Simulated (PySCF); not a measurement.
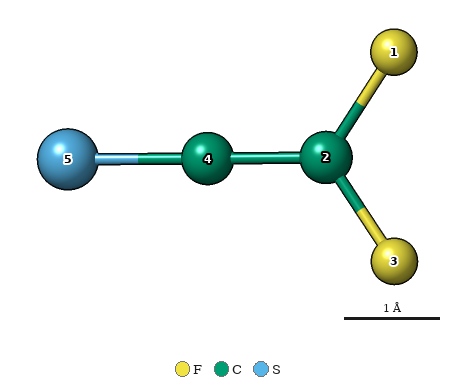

The structure (ball-and-stick view, seen at a tilt; atoms are numbered from 1 in the order of the input).

# Excited-state calculation of C$_{2}$F$_{2}$S

C$_{2}$F$_{2}$S, computed with ADC(2)/aug-cc-pVDZ, RHF (PySCF 2.14.0).

The run did not end well. The geometry comes from this level: GFN2-xTB.

### Log
```
SCF not converged.
SCF energy = -672.076642308088
MP2 correlation energy of reference state (a.u.) = -0.79662849
root  energy (eV)  strength
  1     1.5315    0.00000
  2     5.3765    0.00001
  3     6.0770    0.02864
```

This output came from the following input.

### Input file (calc.py)
```python
from pyscf import gto, adc

mol = gto.Mole()
mol.atom = '''
F        1.472550      -0.771810       0.321250
C        0.206980      -0.344810       0.347690
F       -0.458530      -0.877240       1.376380
C       -0.304180       0.505830      -0.503760
S       -0.916810       1.488030      -1.541560
'''
mol.spin = 0
mol.verbose = 3
mol.basis = 'aug-cc-pvdz'
mol.max_memory = 40
mol.build()

mf = mol.RHF()
mf.conv_tol = 1e-08
mf.max_cycle = 60
mf.direct_scf_tol = 1e-05
mf.kernel()

myadc = adc.ADC(mf, frozen=9)
myadc.method = 'adc(2)'

myadc.method_type = 'ee'
e, vec, osc, x = myadc.kernel(nroots=3)

roots = e * 27.211386
print('root  energy (eV)  strength')
for i, (w, f) in enumerate(zip(roots, osc), 1):
    print('%3d %10.4f %10.5f' % (i, w, f))
```

Launch command:
```bash
OMP_NUM_THREADS=1 python calc.py
```

### What the run reported

- outcome: not converged
- SCF energy: −672.076642 hartree
- correlation energy: −0.796628 hartree
- basis functions: 119
- HOMO of the SCF reference: −9.44 eV
- LUMO of the SCF reference: −3.14 eV
- lowest excitation: 1.53 eV
- hardware: 1 thread of Arm Neoverse V1, 24 GiB of memory available, shared host
- wall time: 7.4 min
- peak memory: 0.74 GiB

The run did not converge. Its last values are not results.
